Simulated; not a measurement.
A series of calculations on ZnHBrCl₂

**1. Relaxation**

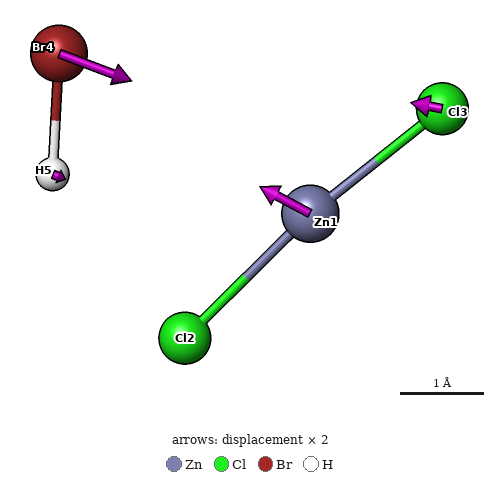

A relaxation of ZnHBrCl$_{2}$. The starting structure is drawn; purple arrows show the displacements, 2 times their true length. The two geometries are superimposed by the best rigid fit.

A ball-and-stick model, seen at a tilt.

The run was meant to prepare an end point of a later path (reaction) calculation, from a guessed geometry; whether the relaxed structure still is that end point isn't judged here.

Method: RKS PBE0-D4/def2-SVP.

Input file:
```yaml
crystal:
  periodic: [false, false, false]
  atoms:
    - { symbol: Zn, position_ang: [0.295392, 0.0, -0.006559] }
    - { symbol: Cl, position_ang: [0.534515, 0.0, 2.185049] }
    - { symbol: Cl, position_ang: [0.29118, 0.0, -2.105768] }
    - { symbol: Br, position_ang: [-3.134957, 0.0, 1.132466] }
    - { symbol: H, position_ang: [-2.031831, 0.0, 2.151612] }
basis:
  gaussian: { orbitals: def2-SVP }
hamiltonian:
  xc: pbe0
  dispersion: d4
relax:
  f_tol: 0.03
  max_steps: 50
```

Launched with:
```bash
dft run input.yaml --threads 2 --pin off --max-ram 3072MiB --backend cpu --events-out ev --progress --plain --runs-dir out
```

> Atoms of which element are displaced furthest, and by how much?

Bromine: up to 0.48 Å, against 0.35 Å for zinc.

> What happened in the run?

Over 7 geometry steps the energy falls by 0.233 eV. The largest force component goes from 1.2 to 0.019 eV/Å. The largest move after the best rigid fit is that of Br4, 0.48 Å. Largest moves by element: Br 0.48 Å, Zn 0.35 Å, Cl 0.20 Å, H 0.09 Å. Some distances before and after: Zn1–Br4 3.615 → 2.797 Å, Br4–H5 1.502 → 1.441 Å, Zn1–Cl2 2.205 → 2.146 Å, Zn1–Cl3 2.099 → 2.111 Å. New bonds form, among them: Zn1–Br4 (3.61 → 2.80 Å). Among the angles between lasting bonds that change: Cl2–Zn1–Cl3 173.9° → 160.4°. The run took 12 s on 2 threads of AMD EPYC 9R45 96-Core Processor (Zen 5) (shared host), peak memory 0.28 GiB.

Limits of the set-up: the start holds two separate molecules, 2.6 Å apart at their closest, whose relative position is a soft coordinate.

**2. Relaxation**

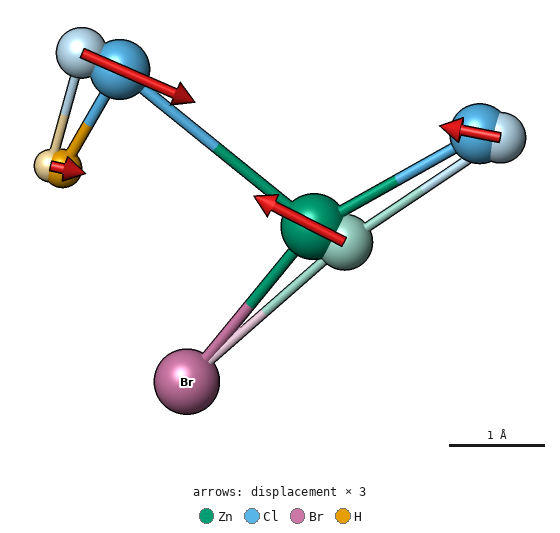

This is a relaxation of ZnHBrCl$_{2}$. The starting structure is drawn faded, the final one solid; red arrows show the displacements, magnified 3 times. The two geometries are superimposed by the best rigid fit.

A ball-and-stick model, seen at a tilt.

The run was meant to prepare an end point of a later path (reaction) calculation, from a guessed geometry; whether the relaxed structure still is that end point isn't judged here.

Method: RKS PBE0-D4/def2-SVP.

Input
```yaml
crystal:
  periodic: [false, false, false]
  atoms:
    - { symbol: Zn, position_ang: [-0.954107, 0.003722, -0.601543] }
    - { symbol: Cl, position_ang: [0.267415, -0.004954, 2.606117] }
    - { symbol: Cl, position_ang: [0.685813, -0.00197, -1.910746] }
    - { symbol: Br, position_ang: [-2.978792, 9.7e-05, 0.644914] }
    - { symbol: H, position_ang: [-1.066028, 0.003105, 2.618057] }
basis:
  gaussian: { orbitals: def2-SVP }
hamiltonian:
  xc: pbe0
  dispersion: d4
relax:
  f_tol: 0.03
  max_steps: 50
output:
  orbitals: {}
```

Launched with:
```bash
dft run input.yaml --threads 2 --pin off --max-ram 3072MiB --backend cpu --events-out ev --progress --plain --runs-dir out
```

Question: What happened in the run?

Answer: The atom that moves furthest after the best rigid fit is Cl2 (0.44 Å). By element the largest moves are Cl 0.44 Å, Zn 0.36 Å, H 0.13 Å, Br 0.01 Å. Among the contacts that change: Zn1–Cl2 3.432 → 2.651 Å, Zn1–Br4 2.378 → 2.275 Å, Cl2–H5 1.334 → 1.302 Å, Zn1–Cl3 2.098 → 2.114 Å. New bonds form, among them: Zn1–Cl2 (3.43 → 2.65 Å). Among the angles between lasting bonds that change: Cl3–Zn1–Br4 173.0° → 159.7°. After 5 accepted moves (6 points after the start) the energy has fallen by 0.264 eV. Largest force component: 1.2 eV/Å at the start, 0.029 eV/Å at the end. The line search rejected the trial step at point 3 of the run, counted from 0.

Limits of the set-up: the start holds two separate molecules, 2.7 Å apart at their closest, whose relative position is a soft coordinate.

**3. Path**

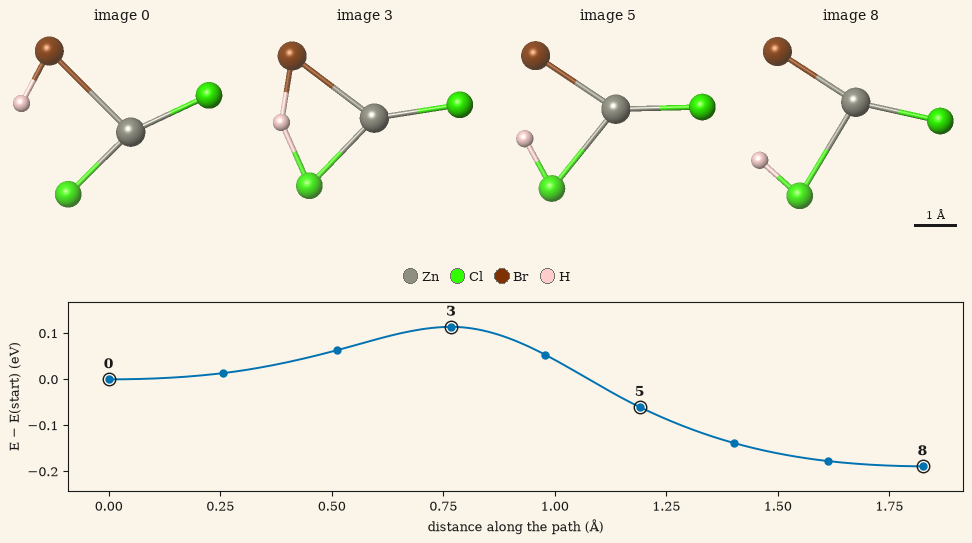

A nudged-elastic-band calculation for ZnHBrCl$_{2}$. Images are numbered from 0 (start) to 8 (end). A ball-and-stick model, seen face on.

Computed with RKS PBE0-D4/def2-SVP. Set-up: 7 movable images; climbing image; force threshold 0.05 eV/Å; iteration limit 60; starting path through a guess of the saddle point.

Describe the mechanism and the energy profile.

The energy climbs by 0.114 eV to image 3 and then falls by 0.303 eV, so the end point sits at −0.189 eV. A hydrogen atom shifts from one atom to another. Breaking: Br–H (1.44 → 2.67 Å). Forming: Cl–H (2.48 → 1.30 Å). The band converged in 7 iterations. The largest component of the band force went from 2.5 to 0.037 eV/Å. The climbing image converged on the top of the path. Its vibrational analysis gives one imaginary mode (301i cm⁻¹), as a transition state must have.

The run took 75 s on 2 threads of AMD EPYC 9R45 96-Core Processor (Zen 5) (shared host), peak memory 0.29 GiB.
